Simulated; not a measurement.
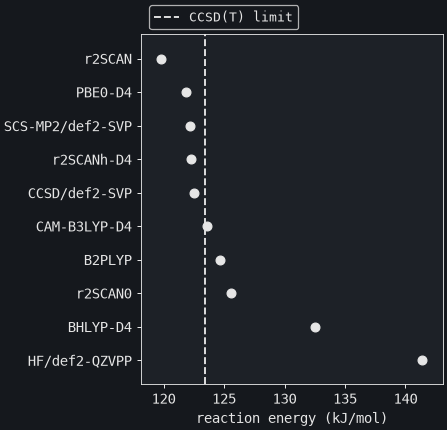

Electronic reaction energy of C₂H₇ClGe ([CH3][GeH]([CH3])[Cl]) + C₃H₆O (C1COC1) → C₂H₈Ge ([CH3][GeH2][CH3]) + C₃H₅ClO (ClC1CCO1) (SMILES in brackets) at several levels (functionals in def2-TZVPP unless a basis is named), isolated molecules at PBE0-D4 triple-zeta geometries, minima by their frequencies, no zero-point or thermal terms. The line is frozen-core CCSD(T) at the basis limit (MP2 extrapolated from triple and quadruple zeta, plus CCSD(T) less MP2 in a smaller set). B2PLYP holds a correlation term that converges slowly with the basis, so part of the distance to the limit is basis error. No dispersion term is added to r2SCAN, B2PLYP and r2SCAN0. The distance of SCS-MP2/def2-SVP and CCSD/def2-SVP to the limit includes basis error.

> Which level comes closest to the line (CCSD(T) limit), and which misses most?

Closest CAM-B3LYP-D4 (123.6 kJ/mol), against 123.5 kJ/mol; farthest HF/def2-QZVPP (141.4 kJ/mol).

> Give the values.

```tsv
level	kJ/mol	less CCSD(T) limit
r2SCAN	119.8	−3.6
PBE0-D4	121.9	−1.6
SCS-MP2/def2-SVP	122.2	−1.3
r2SCANh-D4	122.3	−1.2
CCSD/def2-SVP	122.5	−1.0
CAM-B3LYP-D4	123.6	0.2
B2PLYP	124.7	1.2
r2SCAN0	125.6	2.1
BHLYP-D4	132.5	9.0
HF/def2-QZVPP	141.4	17.9
CCSD(T) limit	123.5	0.0
```

Note: no scalar relativity up to krypton; outer-core shells are correlated without core-valence functions, which makes the correlated values less sure.
